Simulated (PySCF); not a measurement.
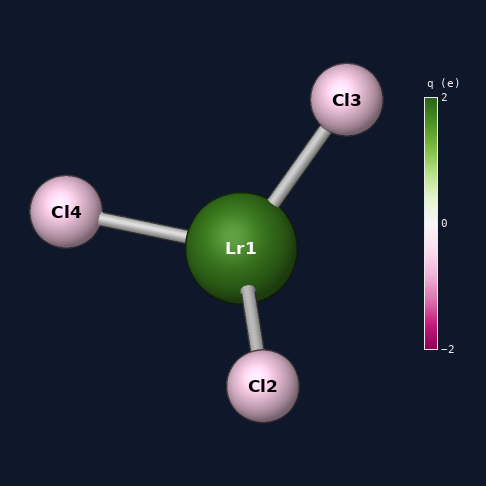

Atoms are coloured by their atomic polar tensor charges. Charge 0, singlet. Computed geometry: PBE/RSC97/def2-TZVP with core potentials optimisation. Properties computed with RKS-based PBE, Lr Stuttgart RSC 1997 with ECP60, Cl def2-TZVP; scalar-relativistic core potentials; density fitting (PySCF 2.14.0).

List the atomic polar tensor charges.

```
atom  value (e)
 Lr1       1.80
 Cl2      −0.60
 Cl3      −0.60
 Cl4      −0.60
```

The search tried a few shapes and spins; others may lie lower.

The PySCF run behind this (4 atoms in its input) took 2.1 min of wall time on 8 threads (processor not recorded).
